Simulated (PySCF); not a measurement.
Geometry relaxation, with input and output: C₂H₆HfO₃ (part 1 of 2)

The run: geometry relaxation of C₂H₆HfO₃. Method and program: PBE0-D3(BJ)/def2-SVP geometry optimisation, gas phase (PySCF 2.14.0).

The run did not end well.

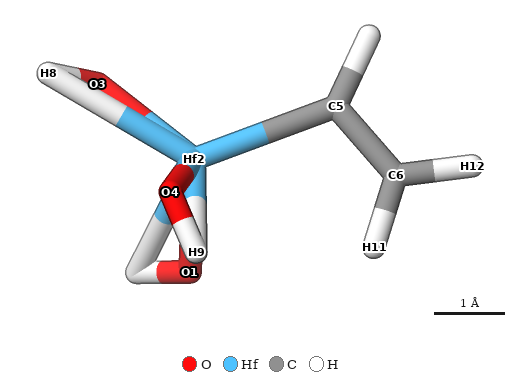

**Figure 1.** The structure as given in the input (stick view, seen at a tilt; atoms are numbered from 1 in the order of the input). Sticks mark near contacts.

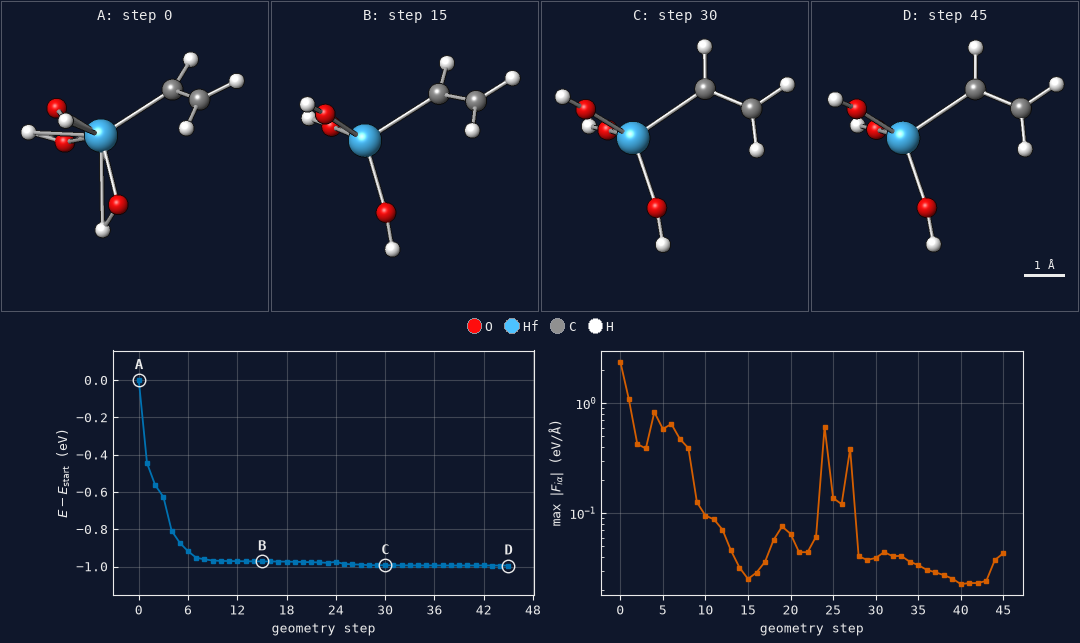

**Figure 2.** Frames of the relaxation (ball-and-stick view, seen at a tilt) above the curves, on which the letters mark them (steps are counted from 0).

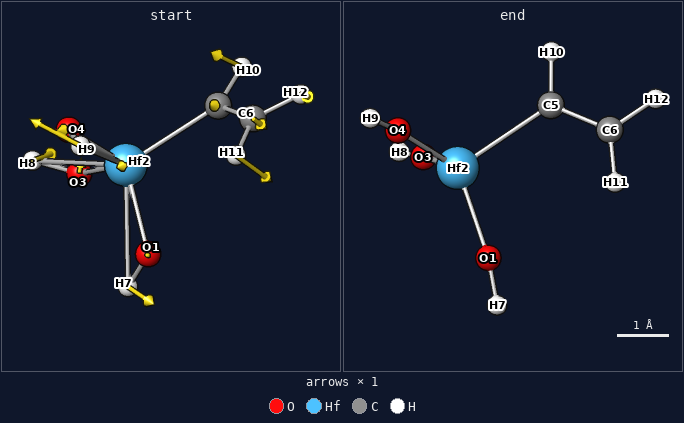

**Figure 3.** Before (left) and after (right) the relaxation, at one scale (ball-and-stick view, seen at a tilt). The yellow arrows give the displacements, at true length. The relaxation stopped without meeting its thresholds, so the last structure isn't shown to be converged. The largest moves after the best rigid fit, 1.17 Å, are those of H9 and H11. By element the largest moves are H 1.17 Å, C 0.51 Å, O 0.36 Å, Hf 0.30 Å. Among the contacts that change: Hf2–H9 2.381 → 2.873 Å, Hf2–H7 2.415 → 2.871 Å, Hf2–H8 2.426 → 2.874 Å, Hf2–O4 1.852 → 1.928 Å. Among the angles that change: Hf2–O4–H9 111.5° → 170.6°, Hf2–O1–H7 110.5° → 168.7°, Hf2–O3–H8 114.2° → 170.4°. The energy falls by 0.995 eV in 45 geometry steps. The largest force component goes from 2.4 to 0.043 eV/Å. (Atoms are counted from 1 in the order of the input.)

These pictures come from the run below.

Input
```
{"job": {"xc": "PBE0", "basis": "def2-SVP", "d3": "d3bj", "grid": 2, "kind": "geom", "shake": 0.01}, "charge": 0, "multiplicity": 1}
O      1.239900    -0.929603    -1.250054
Hf     0.473745     0.547519    -0.319234
O      1.834490     1.807943    -0.104395
O     -0.841447     1.235614    -1.427448
C     -0.507350    -0.231224     1.452119
C     -1.186487    -1.327266     1.153505
H      2.139207    -0.729441    -1.513932
H      1.702963     2.619537    -0.604241
H     -1.277629     0.541038    -1.932294
H     -0.591011     0.086693     2.523768
H     -1.181313    -1.753418     0.155206
H     -1.766577    -1.894977     1.884001
```

The first line tells a small driver script what to run in PySCF; the rest is the geometry in Å.

Launched with:
```bash
OMP_NUM_THREADS=1 python <driver script> task.json out
```

The program's output
```
step   0  E = -353.06734592  max force = 0.046614
step   1  E = -353.08370910  max force = 0.021243
step   2  E = -353.08805049  max force = 0.008288
step   3  E = -353.09038476  max force = 0.007561
step   4  E = -353.09705300  max force = 0.016180
step   5  E = -353.09943206  max force = 0.011377
step   6  E = -353.10109072  max force = 0.012631
step   7  E = -353.10236447  max force = 0.009222
step   8  E = -353.10267812  max force = 0.007611
step   9  E = -353.10291316  max force = 0.002451
step  10  E = -353.10299199  max force = 0.001854
step  11  E = -353.10302026  max force = 0.001714
step  12  E = -353.10304310  max force = 0.001382
step  13  E = -353.10305986  max force = 0.000892
step  14  E = -353.10307579  max force = 0.000624
step  15  E = -353.10308700  max force = 0.000492
step  16  E = -353.10309637  max force = 0.000561
step  17  E = -353.10310926  max force = 0.000703
step  18  E = -353.10313140  max force = 0.001110
step  19  E = -353.10316378  max force = 0.001477
step  20  E = -353.10320277  max force = 0.001267
step  21  E = -353.10324474  max force = 0.000862
step  22  E = -353.10329061  max force = 0.000862
step  23  E = -353.10336974  max force = 0.001195
step  24  E = -353.10317001  max force = 0.011889
step  25  E = -353.10359069  max force = 0.002677
step  26  E = -353.10366822  max force = 0.002355
step  27  E = -353.10372203  max force = 0.007514
step  28  E = -353.10383609  max force = 0.000790
step  29  E = -353.10384690  max force = 0.000733
step  30  E = -353.10385560  max force = 0.000761
step  31  E = -353.10386243  max force = 0.000862
step  32  E = -353.10387127  max force = 0.000791
step  33  E = -353.10387693  max force = 0.000798
step  34  E = -353.10388256  max force = 0.000706
step  35  E = -353.10388707  max force = 0.000657
step  36  E = -353.10389004  max force = 0.000595
step  37  E = -353.10389182  max force = 0.000565
step  38  E = -353.10389333  max force = 0.000533
step  39  E = -353.10389467  max force = 0.000495
step  40  E = -353.10389532  max force = 0.000441
step  41  E = -353.10389313  max force = 0.000450
step  42  E = -353.10389340  max force = 0.000452
step  43  E = -353.10389956  max force = 0.000474
step  44  E = -353.10390329  max force = 0.000731
step  45  E = -353.10390696  max force = 0.000842
optimisation not converged
```

Trajectory as extended XYZ (Å, eV, eV/Å), 39 of the 46 frames kept, from step=0 to step=45
```
12
Properties=species:S:1:pos:R:3:forces:R:3 step=0 energy=-9607.45184
O     1.2399   -0.9296   -1.2501    0.5510  -1.1415  -0.6788
Hf    0.4738    0.5475   -0.3192    0.1239  -1.8674   2.1554
O     1.8345    1.8079   -0.1044    1.7030   2.1250   0.2288
O    -0.8415    1.2356   -1.4275   -2.3970   0.9360  -1.9870
C    -0.5073   -0.2312    1.4521    0.1173   0.9691   1.9348
C    -1.1865   -1.3273    1.1535   -0.4370  -0.7280   0.1134
H     2.1392   -0.7294   -1.5139    0.4375  -0.3963  -0.3308
H     1.7030    2.6195   -0.6042    0.4546   0.3972   0.0950
H    -1.2776    0.5410   -1.9323   -0.4242   0.3096  -0.4221
H    -0.5910    0.0867    2.5238    0.1377  -0.0805  -0.6405
H    -1.1813   -1.7534    0.1552   -0.0567  -0.3316  -0.5700
H    -1.7666   -1.8950    1.8840   -0.2102  -0.1916   0.1017
12
Properties=species:S:1:pos:R:3:forces:R:3 step=1 energy=-9607.89711
O     1.2877   -1.0080   -1.2776   -0.5996   0.9333   0.7596
Hf    0.4757    0.5433   -0.3048    0.4017   0.2654  -0.8771
O     1.9141    1.9234   -0.0892   -1.0923  -1.0698   0.0597
O    -0.9382    1.2813   -1.5205    0.9969  -0.4165   1.0440
C    -0.5205   -0.2439    1.5285    0.0832   0.0528  -0.1679
C    -1.1969   -1.3555    1.1910    0.0336  -0.0730   0.0571
H     2.1904   -0.8305   -1.5506    0.3333  -0.2546  -0.2616
H     1.7775    2.7288   -0.5880    0.2308   0.5210  -0.1194
H    -1.3721    0.5970   -2.0303   -0.4090  -0.0453  -0.4724
H    -0.6059    0.0591    2.5789    0.0746   0.1256   0.0417
H    -1.1841   -1.7787    0.1729    0.0034  -0.0111  -0.0309
H    -1.7892   -1.9431    1.9064   -0.0567  -0.0277  -0.0330
12
Properties=species:S:1:pos:R:3:forces:R:3 step=2 energy=-9608.01524
O     1.2653   -0.9830   -1.2512    0.2702   0.1843   0.0845
Hf    0.4741    0.5399   -0.3094    0.0220   0.1124  -0.1750
O     1.8698    1.8962   -0.0876   -0.3713   0.1191  -0.1044
O    -0.9107    1.2659   -1.4966    0.0455  -0.4262   0.1308
C    -0.5095   -0.2395    1.5101   -0.1096  -0.1332   0.1666
C    -1.1877   -1.3568    1.1855    0.0907   0.0572   0.0603
H     2.1760   -0.8457   -1.5441   -0.0647  -0.3400  -0.1362
H     1.7685    2.7238   -0.5747    0.3016   0.0830   0.1594
H    -1.3712    0.6120   -2.0381   -0.1603   0.3296  -0.1706
H    -0.5804    0.0837    2.5579    0.0161   0.0375  -0.0038
H    -1.1723   -1.7786    0.1658   -0.0133  -0.0243   0.0111
H    -1.7833   -1.9447    1.8990   -0.0267   0.0006  -0.0226
12
Properties=species:S:1:pos:R:3:forces:R:3 step=4 energy=-9608.26021
O     1.3284   -0.9777   -1.2381    0.5770   0.0017  -0.1160
Hf    0.4642    0.5319   -0.3587    0.0764  -0.2835  -0.0991
O     1.7084    1.9800   -0.0757    0.1849   0.6066   0.0223
O    -0.8972    1.2174   -1.5436   -0.8320  -0.3754  -0.7145
C    -0.5060   -0.2721    1.4924    0.1542   0.2170   0.1380
C    -1.1718   -1.4118    1.2525   -0.0727  -0.1294  -0.2511
H     2.2059   -1.1333   -1.6193   -0.5081  -0.0339   0.1608
H     1.8534    2.8818   -0.3922    0.0185  -0.3828   0.2034
H    -1.4825    0.8747   -2.2434    0.4526   0.4046   0.5514
H    -0.5379    0.1237    2.5185   -0.0653  -0.0062   0.0083
H    -1.1564   -1.8587    0.2436   -0.0797  -0.1137   0.0577
H    -1.7702   -1.9826    1.9808    0.0943   0.0950   0.0388
12
Properties=species:S:1:pos:R:3:forces:R:3 step=5 energy=-9608.32495
O     1.3835   -0.9661   -1.2429    0.4675   0.0255  -0.0383
Hf    0.4644    0.5315   -0.4005    0.0483   0.1273  -0.5283
O     1.6312    2.0417   -0.0590   -0.0107   0.0496   0.1053
O    -0.9145    1.1776   -1.6064   -0.4753  -0.3135  -0.3324
C    -0.4939   -0.2798    1.4608    0.2217   0.1832  -0.2314
C    -1.1495   -1.4340    1.2636   -0.2925  -0.3144   0.0850
H     2.2002   -1.2936   -1.6466   -0.5335   0.1578   0.2298
H     1.9022    2.9480   -0.2312   -0.0625  -0.2785   0.0639
H    -1.5468    1.0336   -2.3293    0.5196   0.1425   0.5850
H    -0.5185    0.1535    2.4734   -0.0977  -0.0757  -0.0389
H    -1.1886   -1.9746    0.3025    0.1616   0.2152  -0.0796
H    -1.7311   -1.9645    2.0320    0.0535   0.0809   0.1800
12
Properties=species:S:1:pos:R:3:forces:R:3 step=6 energy=-9608.37008
O     1.4188   -0.9507   -1.2512    0.1696   0.0994   0.0895
Hf    0.4647    0.5325   -0.4333   -0.0085   0.2368  -0.6495
O     1.5899    2.0612   -0.0407   -0.1378  -0.3077   0.1264
O    -0.9352    1.1377   -1.6399    0.0067  -0.2183   0.1735
C    -0.4847   -0.2824    1.4215    0.0897   0.1478   0.0205
C    -1.1417   -1.4434    1.2754   -0.1327  -0.1925  -0.1350
H     2.1843   -1.3674   -1.6558   -0.2484   0.0976   0.1059
H     1.9183    2.9543   -0.1207    0.0235   0.0156  -0.0032
H    -1.5860    1.0927   -2.3436    0.1801   0.0207   0.1785
H    -0.5122    0.1712    2.4239   -0.0282   0.0170   0.0113
H    -1.1682   -1.9785    0.3124    0.0149   0.0064   0.0126
H    -1.7095   -1.9539    2.0686    0.0710   0.0772   0.0695
12
Properties=species:S:1:pos:R:3:forces:R:3 step=7 energy=-9608.40474
O     1.4642   -0.9195   -1.2656   -0.0531   0.1352   0.1536
Hf    0.4675    0.5405   -0.4771    0.0078   0.1116  -0.4742
O     1.5516    2.0696   -0.0145   -0.1003  -0.2230   0.0951
O    -0.9592    1.0840   -1.6654    0.1737  -0.1025   0.3093
C    -0.4724   -0.2762    1.3704   -0.0841  -0.0236   0.0865
C    -1.1295   -1.4446    1.2692    0.0076  -0.0124  -0.0526
H     2.1680   -1.4255   -1.6634    0.0286  -0.0417  -0.0343
H     1.9305    2.9434    0.0074    0.0678   0.1020  -0.0055
H    -1.6350    1.1296   -2.3337   -0.0929   0.0206  -0.1128
H    -0.5074    0.2000    2.3621    0.0287   0.0486   0.0131
H    -1.1668   -2.0107    0.3264   -0.0032  -0.0299   0.0085
H    -1.6728   -1.9174    2.1008    0.0194   0.0152   0.0132
12
Properties=species:S:1:pos:R:3:forces:R:3 step=8 energy=-9608.41328
O     1.5312   -0.8816   -1.2903    0.1558  -0.1452  -0.0128
Hf    0.4692    0.5494   -0.5391    0.1369   0.0544  -0.2828
O     1.4943    2.0923    0.0078    0.0062   0.0567   0.0822
O    -0.9833    1.0200   -1.7198   -0.3327   0.0727  -0.1652
C    -0.4601   -0.2746    1.3121   -0.1198   0.0045   0.0643
C    -1.1110   -1.4500    1.2740    0.0664   0.0331  -0.0098
H     2.1396   -1.5196   -1.6712   -0.2327   0.2680   0.1296
H     1.9396    2.9222    0.1837   -0.0900  -0.2076  -0.0805
H    -1.7028    1.2087   -2.3308    0.3914  -0.0948   0.3017
H    -0.4931    0.2413    2.2849    0.0615   0.0508  -0.0069
H    -1.1585   -2.0572    0.3592   -0.0299  -0.0569   0.0156
H    -1.6266   -1.8777    2.1461   -0.0132  -0.0355  -0.0354
12
Properties=species:S:1:pos:R:3:forces:R:3 step=9 energy=-9608.41967
O     1.5188   -0.8759   -1.2890    0.0314  -0.0529   0.0283
Hf    0.4702    0.5522   -0.5393    0.0051  -0.0378   0.0472
O     1.5137    2.0717    0.0113   -0.0406  -0.0313   0.0451
O    -0.9881    1.0252   -1.6976   -0.0228   0.0271   0.0634
C    -0.4636   -0.2692    1.3161   -0.0856  -0.0343  -0.0487
C    -1.1149   -1.4449    1.2666    0.0738   0.0743   0.0873
H     2.1490   -1.4796   -1.6701    0.0617  -0.0564  -0.0525
H     1.9393    2.9115    0.1509    0.0851   0.1169   0.0000
H    -1.6988    1.1661   -2.3131   -0.1147   0.0386  -0.1260
H    -0.4923    0.2461    2.2901    0.0369   0.0071  -0.0195
H    -1.1652   -2.0543    0.3528   -0.0025  -0.0060   0.0040
H    -1.6296   -1.8755    2.1378   -0.0279  -0.0452  -0.0286
12
Properties=species:S:1:pos:R:3:forces:R:3 step=11 energy=-9608.42259
O     1.5279   -0.8786   -1.2936    0.0101  -0.0174   0.0388
Hf    0.4679    0.5505   -0.5501    0.0307  -0.0062  -0.0881
O     1.5030    2.0774    0.0070   -0.0395  -0.0178   0.0474
O    -0.9961    1.0260   -1.7086   -0.0378   0.0068   0.0421
C    -0.4626   -0.2709    1.3052   -0.0450   0.0094  -0.0008
C    -1.1096   -1.4483    1.2791    0.0288  -0.0042   0.0081
H     2.1465   -1.4993   -1.6705   -0.0036   0.0157  -0.0137
H     1.9383    2.9108    0.1677    0.0249   0.0037  -0.0257
H    -1.7132    1.1905   -2.3156    0.0220   0.0069  -0.0104
H    -0.4778    0.2591    2.2713    0.0108   0.0070   0.0008
H    -1.1640   -2.0674    0.3718   -0.0035  -0.0025   0.0004
H    -1.6220   -1.8766    2.1530    0.0022  -0.0013   0.0011
12
Properties=species:S:1:pos:R:3:forces:R:3 step=12 energy=-9608.42321
O     1.5291   -0.8804   -1.2972   -0.0085  -0.0053   0.0350
Hf    0.4656    0.5490   -0.5587    0.0184  -0.0122  -0.0711
O     1.5004    2.0741    0.0025   -0.0287   0.0027   0.0472
O    -1.0042    1.0286   -1.7090   -0.0226  -0.0023   0.0401
C    -0.4624   -0.2694    1.2995   -0.0084   0.0325   0.0044
C    -1.1049   -1.4489    1.2872    0.0019  -0.0349  -0.0138
H     2.1470   -1.5030   -1.6716    0.0051   0.0068  -0.0192
H     1.9366    2.9069    0.1659    0.0171  -0.0100  -0.0277
H    -1.7242    1.1959   -2.3117    0.0194   0.0075  -0.0128
H    -0.4683    0.2698    2.2607   -0.0072  -0.0028   0.0048
H    -1.1632   -2.0743    0.3843   -0.0002   0.0035   0.0003
H    -1.6130   -1.8749    2.1648    0.0137   0.0144   0.0127
12
Properties=species:S:1:pos:R:3:forces:R:3 step=13 energy=-9608.42367
O     1.5250   -0.8849   -1.3005   -0.0093  -0.0114   0.0206
Hf    0.4622    0.5464   -0.5653    0.0150   0.0052  -0.0290
O     1.5008    2.0690   -0.0041   -0.0397  -0.0198   0.0353
O    -1.0120    1.0336   -1.7062   -0.0239  -0.0092   0.0261
C    -0.4621   -0.2667    1.2975    0.0176   0.0411   0.0013
C    -1.0993   -1.4487    1.2954   -0.0170  -0.0459  -0.0193
H     2.1477   -1.5029   -1.6741    0.0081   0.0004  -0.0211
H     1.9344    2.9038    0.1532    0.0287   0.0134  -0.0208
H    -1.7335    1.1967   -2.3081    0.0156   0.0093  -0.0154
H    -0.4614    0.2783    2.2556   -0.0170  -0.0076   0.0048
H    -1.1616   -2.0785    0.3958    0.0039   0.0056   0.0013
H    -1.6017   -1.8727    2.1773    0.0181   0.0188   0.0161
12
Properties=species:S:1:pos:R:3:forces:R:3 step=14 energy=-9608.42410
O     1.5161   -0.8924   -1.3051   -0.0133  -0.0105   0.0084
Hf    0.4572    0.5430   -0.5718    0.0042   0.0066   0.0011
O     1.5024    2.0617   -0.0144   -0.0238   0.0041   0.0318
O    -1.0222    1.0403   -1.7013   -0.0175  -0.0192   0.0174
C    -0.4608   -0.2619    1.2975    0.0287   0.0285  -0.0029
C    -1.0909   -1.4478    1.3061   -0.0230  -0.0321  -0.0126
H     2.1470   -1.5018   -1.6792    0.0094  -0.0057  -0.0214
H     1.9318    2.9011    0.1306    0.0240   0.0054  -0.0182
H    -1.7451    1.1949   -2.3038    0.0073   0.0126  -0.0209
H    -0.4554    0.2874    2.2531   -0.0191  -0.0069   0.0022
H    -1.1576   -2.0825    0.4103    0.0086   0.0039   0.0022
H    -1.5840   -1.8686    2.1947    0.0147   0.0133   0.0129
12
Properties=species:S:1:pos:R:3:forces:R:3 step=15 energy=-9608.42440
O     1.5042   -0.9006   -1.3102   -0.0114  -0.0096   0.0001
Hf    0.4521    0.5401   -0.5761    0.0083   0.0210   0.0169
O     1.5045    2.0561   -0.0248   -0.0253  -0.0025   0.0217
O    -1.0310    1.0457   -1.6975   -0.0242  -0.0250   0.0055
C    -0.4586   -0.2570    1.2997    0.0210   0.0068  -0.0041
C    -1.0819   -1.4466    1.3166   -0.0150  -0.0096  -0.0013
H     2.1430   -1.5007   -1.6864    0.0030  -0.0042  -0.0170
H     1.9298    2.8998    0.1069    0.0253   0.0088  -0.0143
H    -1.7546    1.1919   -2.3013    0.0145   0.0122  -0.0135
H    -0.4520    0.2944    2.2540   -0.0122   0.0005  -0.0020
H    -1.1515   -2.0854    0.4241    0.0103  -0.0012   0.0032
H    -1.5655   -1.8643    2.2117    0.0059   0.0028   0.0048
12
Properties=species:S:1:pos:R:3:forces:R:3 step=17 energy=-9608.42501
O     1.4720   -0.9162   -1.3273   -0.0019   0.0013  -0.0020
Hf    0.4396    0.5365   -0.5854    0.0133   0.0268   0.0012
O     1.5066    2.0490   -0.0501   -0.0153   0.0156   0.0079
O    -1.0519    1.0483   -1.6939   -0.0234  -0.0280   0.0083
C    -0.4490   -0.2458    1.3055   -0.0203  -0.0362   0.0024
C    -1.0565   -1.4438    1.3445    0.0270   0.0314   0.0164
H     2.1186   -1.5037   -1.7112   -0.0151   0.0062  -0.0051
H     1.9278    2.8985    0.0595    0.0115  -0.0191  -0.0136
H    -1.7791    1.1852   -2.2965    0.0284   0.0094   0.0001
H    -0.4445    0.3144    2.2547    0.0063   0.0174  -0.0078
H    -1.1265   -2.0960    0.4621    0.0061  -0.0107   0.0039
H    -1.5187   -1.8530    2.2546   -0.0166  -0.0143  -0.0117
12
Properties=species:S:1:pos:R:3:forces:R:3 step=18 energy=-9608.42561
O     1.4384   -0.9287   -1.3476    0.0114   0.0093  -0.0005
Hf    0.4266    0.5346   -0.5962    0.0144   0.0198  -0.0143
O     1.5057    2.0451   -0.0776   -0.0100   0.0288  -0.0034
O    -1.0753    1.0448   -1.6920   -0.0195  -0.0224   0.0184
C    -0.4371   -0.2352    1.3104   -0.0459  -0.0519   0.0069
C    -1.0266   -1.4415    1.3757    0.0571   0.0452   0.0212
H     2.0853   -1.5105   -1.7405   -0.0278   0.0140   0.0036
H     1.9269    2.8970    0.0169    0.0015  -0.0406  -0.0133
H    -1.8080    1.1796   -2.2885    0.0339   0.0068   0.0056
H    -0.4343    0.3397    2.2506    0.0132   0.0231  -0.0092
H    -1.0936   -2.1103    0.5060    0.0013  -0.0136   0.0034
H    -1.4695   -1.8413    2.2994   -0.0296  -0.0186  -0.0184
12
Properties=species:S:1:pos:R:3:forces:R:3 step=19 energy=-9608.42649
O     1.3924   -0.9436   -1.3767    0.0264   0.0192   0.0040
Hf    0.4083    0.5324   -0.6122    0.0164   0.0011  -0.0227
O     1.5020    2.0418   -0.1179   -0.0102   0.0325  -0.0161
O    -1.1097    1.0365   -1.6880   -0.0199  -0.0083   0.0270
C    -0.4199   -0.2216    1.3160   -0.0585  -0.0496   0.0078
C    -0.9813   -1.4386    1.4201    0.0759   0.0424   0.0186
H     2.0346   -1.5222   -1.7823   -0.0353   0.0176   0.0095
H     1.9257    2.8944   -0.0401   -0.0034  -0.0520  -0.0116
H    -1.8516    1.1728   -2.2727    0.0361   0.0036   0.0081
H    -0.4196    0.3778    2.2410    0.0116   0.0207  -0.0073
H    -1.0415   -2.1317    0.5693   -0.0025  -0.0118   0.0021
H    -1.4010   -1.8247    2.3603   -0.0365  -0.0155  -0.0194
```

Time and hardware: the PBE0-D3(BJ)/def2-SVP geometry optimisation behind this (12 atoms in its input) lasted 9.7 min of wall time on one thread of Intel Xeon Platinum 8375C, with a peak memory of 0.69 GiB. The host was shared with other jobs.
